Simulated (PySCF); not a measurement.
## C$_{6}$H$_{4}$FNO$_{2}$: one change and its effect

System: C$_{6}$H$_{4}$FNO$_{2}$.
Method of run 1: GIAO wB97X-D/pcSseg-1 NMR shielding, non-relativistic, IEF-PCM chloroform (PySCF 2.14.0).

The geometry comes from this level: PBE0-D3(BJ)/def2-SVP. Text and figures count atoms from 1; the logs count them from 0 in places.

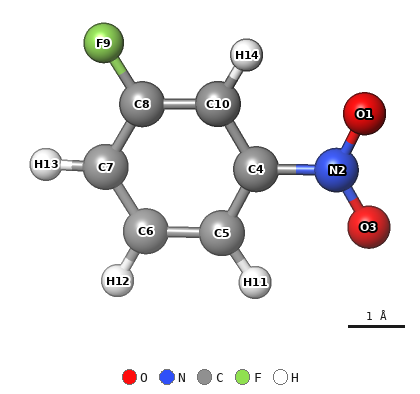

Fig. 1: The input geometry (ball-and-stick view, seen at a tilt; atoms are numbered from 1 in the order of the input). Bond lengths as drawn: C–C 1.39 Å, C–F 1.33 Å, C–H 1.09 Å, C–N 1.47 Å and N–O 1.21 Å.

Input file, run 1:
```
{"job": {"kind": "nmr", "xc": "wB97X-D", "basis": "pcSseg-1", "solvent": "chloroform", "pop": false}, "charge": 0, "multiplicity": 1}
O      2.656453     1.475501     0.021019
N      2.290392     0.333115    -0.135982
O      3.016993    -0.622734    -0.284249
C      0.839189     0.084871    -0.151201
C      0.382038    -1.216772    -0.322392
C     -0.993645    -1.433199    -0.336078
C     -1.881696    -0.370385    -0.182495
C     -1.378685     0.916745    -0.013701
F     -2.225280     1.928578     0.131873
C     -0.014626     1.170598     0.006256
H      1.102995    -2.024846    -0.440698
H     -1.381491    -2.445129    -0.469055
H     -2.962682    -0.520392    -0.191383
H      0.380770     2.177032     0.138888
```

The first line tells a small driver script what to run in PySCF; the rest is the geometry in Å.

Launched with:
```bash
OMP_NUM_THREADS=1 python <driver script> task.json out
```

Hardware: 1 CPU thread, shared host.

Output (run 1):
```
coarse grid: 13320 points
cycle   1  E = -535.3683135625  dE =  2.605e+00  |g| = 1.287e+00  |ddm| = 3.912e+00
cycle   2  E = -535.1439511953  dE =  2.244e-01  |g| = 1.832e+00  |ddm| = 1.865e+00
cycle   3  E = -535.6708991230  dE = -5.269e-01  |g| = 8.171e-02  |ddm| = 1.057e+00
cycle   4  E = -535.6718686569  dE = -9.695e-04  |g| = 5.590e-02  |ddm| = 1.064e-01
cycle   5  E = -535.6725283282  dE = -6.597e-04  |g| = 1.271e-02  |ddm| = 4.744e-02
cycle   6  E = -535.6725703076  dE = -4.198e-05  |g| = 4.847e-03  |ddm| = 1.680e-02
cycle   7  E = -535.6725763844  dE = -6.077e-06  |g| = 2.179e-03  |ddm| = 6.492e-03
final grid: 133752 points
cycle   8  E = -535.7578550794  dE = -1.461e-04  |g| = 7.093e-03  |ddm| = 6.141e-02
cycle   9  E = -535.7578520994  dE =  2.980e-06  |g| = 8.743e-03  |ddm| = 1.386e-02
cycle  10  E = -535.7578636411  dE = -1.154e-05  |g| = 1.149e-03  |ddm| = 6.129e-03
cycle  11  E = -535.7578638014  dE = -1.602e-07  |g| = 7.321e-04  |ddm| = 1.318e-03
cycle  12  E = -535.7578638974  dE = -9.609e-08  |g| = 1.511e-04  |ddm| = 6.827e-04
cycle  13  E = -535.7578639023  dE = -4.902e-09  |g| = 4.429e-05  |ddm| = 1.814e-04
cycle  14  E = -535.7578639034  dE = -1.059e-09  |g| = 2.335e-05  |ddm| = 8.677e-05
cycle  15  E = -535.7578639037  dE = -2.528e-10  |g| = 7.581e-06  |ddm| = 4.223e-05
converged SCF energy = -535.7578639037

GIAO shielding tensors (ppm)
atom      isotropic    diamagn.    paramagn.     s11        s22        s33       span
  0 O     -273.961     399.397    -673.358   -611.138   -419.318    208.572    819.711
  1 N     -137.718     311.614    -449.332   -281.628   -186.014     54.488    336.115
  2 O     -275.870     399.052    -674.923   -614.506   -421.653    208.548    823.054
  3 C       29.287     258.240    -228.953    -49.343     35.438    101.764    151.108
  4 C       57.716     253.379    -195.663    -35.060     27.668    180.540    215.600
  5 C       46.565     255.805    -209.240    -59.546     22.413    176.828    236.374
  6 C       53.874     256.738    -202.864    -37.919     32.611    166.932    204.851
  7 C       13.556     254.082    -240.527    -74.651     29.974     85.345    159.997
  8 F      297.357     477.286    -179.929    222.617    295.209    374.247    151.630
  9 C       66.023     254.829    -188.806     -6.899     35.235    169.734    176.634
 10 H       22.877      30.059      -7.182     18.894     23.823     25.916      7.022
 11 H       23.455      29.255      -5.800     19.909     24.401     26.056      6.147
 12 H       23.553      28.516      -4.963     20.182     23.763     26.715      6.533
 13 H       23.020      29.474      -6.454     18.652     23.681     26.729      8.077
```

Run 2 used a changed input.

The two runs side by side:

| quantity | run 1 | run 2 |
| --- | --- | --- |
| outcome | converged | converged |
| total energy (hartree) | −535.757864 | −547.119200 |
| HOMO (eV) | −9.63 | −9.04 |
| LUMO (eV) | −0.98 | −5.04 |
| dipole moment (D) | 4.67 | 4.95 |
| shielding of O1 (ppm) | −274.0 | −293.8 |
| shielding of O3 (ppm) | −275.9 | −295.2 |
| shielding of C4 (ppm) | 29.3 | 14.7 |
| shielding of C5 (ppm) | 57.7 | 45.4 |
| shielding of C7 (ppm) | 53.9 | 41.7 |
| shielding of C8 (ppm) | 13.6 | 1.6 |
| shielding of C10 (ppm) | 66.0 | 53.9 |
| SCF iterations | 15 | 17 |
| basis functions | 190 | 190 |
| wall time (shared host) | 63 s | 39 s |

What was changed in the input?

The change (lines with − go, lines with + come):
```diff
-"xc": "wB97X-D"
+"xc": "WP04"
```

The total energies belong to different methods, so their difference says nothing on which is more stable or more accurate. The HOMO goes from −9.63 to −9.04 eV. The LUMO goes from −0.98 to −5.04 eV. The dipole moment goes from 4.67 to 4.95 D. Of all shieldings, the largest change is that of O1, by −19.8 ppm. The functional changes from wB97X-D to WP04. Exact exchange removes part of the self-interaction error of semilocal functionals, which pushes filled and empty levels apart. The SCF takes 17 iterations against 15.

Output (run 2):
```
coarse grid: 13320 points
cycle   1  E = -546.6035021725  dE =  2.138e+00  |g| = 1.542e+00  |ddm| = 4.046e+00
cycle   2  E = -545.6060149234  dE =  9.975e-01  |g| = 2.884e+00  |ddm| = 3.010e+00
cycle   3  E = -546.9789153323  dE = -1.373e+00  |g| = 2.727e-01  |ddm| = 2.166e+00
cycle   4  E = -546.9892834019  dE = -1.037e-02  |g| = 1.733e-01  |ddm| = 3.570e-01
cycle   5  E = -546.9957397245  dE = -6.456e-03  |g| = 6.421e-02  |ddm| = 1.715e-01
cycle   6  E = -546.9966091098  dE = -8.694e-04  |g| = 2.342e-02  |ddm| = 5.541e-02
cycle   7  E = -546.9967006656  dE = -9.156e-05  |g| = 8.016e-03  |ddm| = 1.965e-02
cycle   8  E = -546.9967125122  dE = -1.185e-05  |g| = 2.151e-03  |ddm| = 6.467e-03
cycle   9  E = -546.9967135885  dE = -1.076e-06  |g| = 4.207e-04  |ddm| = 1.877e-03
final grid: 133752 points
cycle  10  E = -547.1191782087  dE = -5.213e-05  |g| = 1.053e-02  |ddm| = 6.813e-02
cycle  11  E = -547.1191286457  dE =  4.956e-05  |g| = 1.971e-02  |ddm| = 2.217e-02
cycle  12  E = -547.1191992396  dE = -7.059e-05  |g| = 2.074e-03  |ddm| = 1.442e-02
cycle  13  E = -547.1192000781  dE = -8.385e-07  |g| = 6.749e-04  |ddm| = 1.749e-03
cycle  14  E = -547.1192001375  dE = -5.935e-08  |g| = 4.069e-04  |ddm| = 7.194e-04
cycle  15  E = -547.1192001653  dE = -2.783e-08  |g| = 1.542e-04  |ddm| = 3.558e-04
cycle  16  E = -547.1192001697  dE = -4.374e-09  |g| = 3.067e-05  |ddm| = 1.226e-04
cycle  17  E = -547.1192001699  dE = -1.780e-10  |g| = 1.102e-05  |ddm| = 3.160e-05
converged SCF energy = -547.1192001699

GIAO shielding tensors (ppm)
atom      isotropic    diamagn.    paramagn.     s11        s22        s33       span
  0 O     -293.809     400.396    -694.206   -640.156   -430.028    188.756    828.912
  1 N     -146.432     313.904    -460.336   -280.232   -192.212     33.146    313.378
  2 O     -295.238     400.071    -695.309   -642.097   -432.080    188.461    830.558
  3 C       14.707     258.108    -243.400    -55.988     11.209     88.901    144.889
  4 C       45.395     254.331    -208.936    -45.393     14.421    167.157    212.551
  5 C       36.085     256.182    -220.097    -67.920     13.195    162.979    230.899
  6 C       41.669     256.791    -215.122    -48.551     18.860    154.698    203.249
  7 C        1.621     255.856    -254.235    -81.417     15.426     70.854    152.271
  8 F      291.946     480.797    -188.851    215.115    296.799    363.925    148.809
  9 C       53.855     255.684    -201.829    -17.344     21.184    157.726    175.070
 10 H       23.323      30.672      -7.350     19.528     23.950     26.490      6.962
 11 H       23.955      29.590      -5.634     20.563     24.599     26.704      6.141
 12 H       24.002      28.647      -4.645     20.734     23.948     27.325      6.592
 13 H       23.475      30.160      -6.685     19.287     23.854     27.284      7.997
```

Hardware for the timed runs behind this: one thread of Intel Xeon Platinum 8259CL. The machines were shared with other jobs.
